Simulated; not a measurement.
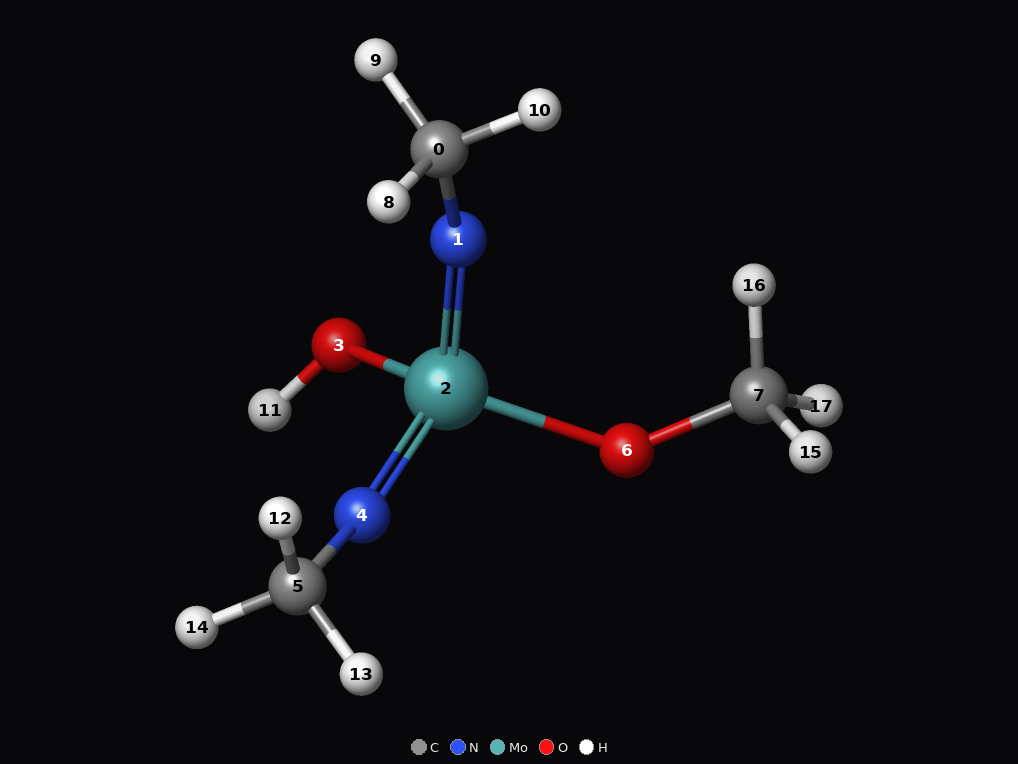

The structure as it stands in the input. Atoms are numbered from 0, in the order of the input.

Input:

```yaml
crystal:
  periodic: [false, false, false]
  atoms:
    - {symbol: C, position_ang: [-1.060680, -0.756148, 2.177938]}
    - {symbol: N, position_ang: [-0.017216, -0.548138, 1.240192]}
    - {symbol: Mo, position_ang: [0.879997, 0.218399, -0.022888]}
    - {symbol: O, position_ang: [2.544623, 0.790018, 0.715034]}
    - {symbol: N, position_ang: [0.004918, 1.597019, -0.587766]}
    - {symbol: C, position_ang: [-1.025484, 2.552770, -0.770394]}
    - {symbol: O, position_ang: [1.062918, -1.001243, -1.446471]}
    - {symbol: C, position_ang: [0.726305, -2.349670, -1.604562]}
    - {symbol: H, position_ang: [-1.865743, -0.021725, 2.062870]}
    - {symbol: H, position_ang: [-0.674290, -0.687215, 3.200841]}
    - {symbol: H, position_ang: [-1.491051, -1.755680, 2.051747]}
    - {symbol: H, position_ang: [2.873115, 1.661645, 0.485501]}
    - {symbol: H, position_ang: [-1.836263, 2.421054, -0.045012]}
    - {symbol: H, position_ang: [-1.449785, 2.475732, -1.777827]}
    - {symbol: H, position_ang: [-0.628247, 3.567167, -0.652890]}
    - {symbol: H, position_ang: [-0.150390, -2.445916, -2.254496]}
    - {symbol: H, position_ang: [0.506880, -2.830444, -0.644899]}
    - {symbol: H, position_ang: [1.562794, -2.876123, -2.075117]}
basis:
  gaussian: {orbitals: def2-SVP}
magnetization: {spin_polarized: true, initial_magnetization: 0}
hamiltonian: {xc: {name: revPBE}}
md: {timestep: 0.5 fs, n_steps: 30, ensemble: nvt_nose_hoover, temperature: 1000, initial_velocities: maxwell_boltzmann, seed: 406}
```

Command:

```sh
dft run in.yaml --threads 4 --pin off --events-out ev --progress --plain --max-ram 66560MiB --backend cuda --devices 0, --max-vram 37GiB
```

What the program printed (its end):

```
mean field -12196.66619849 eV, -448.2192155974 hartree, gradient 2.3e-5 eV, S^2 0.000000; 1 other end points of the search recorded, 0 dependent functions left out
the calculation of the forces begins
reference -12196.66628477 eV, -448.2192187680 hartree; 36, 36 occupied and 143, 143 virtual orbitals, 1987 factors
md step    30: t =    15.00 fs  T =   517.9 K  F+E_penalty+E_count = -12196.66619849 eV  E_kin = 1.071062 eV  conserved = -12195.60386934 eV  (43 SCF iters)
Total energy: -12196.66628477 eV, -448.2192187680 hartree
Atom 0 at    -0.975121    -0.761450     2.145965 Å, force    -0.342549    -0.578800     3.508396 eV/Å
Atom 1 at    -0.060435    -0.624616     1.150532 Å, force     0.775073     0.027130    -0.623636 eV/Å
Atom 2 at     0.872136     0.208498    -0.018082 Å, force     3.081797     0.993649    -1.681399 eV/Å
Atom 3 at     2.585108     0.963134     0.824907 Å, force    -1.451775    -0.808355    -0.991368 eV/Å
Atom 4 at     0.085738     1.712114    -0.511571 Å, force    -1.078937    -0.334214    -0.474243 eV/Å
Atom 5 at    -1.043146     2.552611    -0.802602 Å, force    -0.358277     1.373664     0.045069 eV/Å
Atom 6 at     1.117549    -1.077791    -1.504285 Å, force    -0.546224    -0.208836     0.813926 eV/Å
Atom 7 at     0.590030    -2.419633    -1.606254 Å, force    -0.215556     0.112823     2.372705 eV/Å
Atom 8 at    -1.794497     0.027798     2.067618 Å, force     0.578975    -0.427587     0.645043 eV/Å
Atom 9 at    -0.287601    -0.764227     3.201052 Å, force    -2.177410     0.265981    -1.970494 eV/Å
Atom 10 at    -1.469396    -1.770376     2.101692 Å, force     0.033419     0.222184     0.152823 eV/Å
Atom 11 at     2.715767     1.702511     0.185145 Å, force     0.214523    -0.011458     0.443114 eV/Å
Atom 12 at    -2.041758     2.115384    -0.495567 Å, force     0.601722     0.217031     0.101210 eV/Å
Atom 13 at    -1.165611     2.816989    -1.885190 Å, force     0.288750    -0.560807    -0.104896 eV/Å
Atom 14 at    -0.957725     3.630947    -0.388580 Å, force     0.030682    -1.232117     0.200436 eV/Å
Atom 15 at    -0.352030    -2.418800    -2.193679 Å, force     0.056343    -0.146717    -0.057858 eV/Å
Atom 16 at     0.400168    -2.947076    -0.548685 Å, force    -0.051540     1.206884    -1.501715 eV/Å
Atom 17 at     1.330528    -3.112847    -2.004822 Å, force     0.560985    -0.110454    -0.877116 eV/Å
Dipole moment:    -0.634544    -0.055225    -0.016518 e Å
```

The run converged.

Time and hardware: the run behind this (18 atoms in its input) took 48 s on one NVIDIA H100 GPU, with 4 threads of AMD EPYC 7R13. The host and GPU were shared with other jobs. The program was a development build.
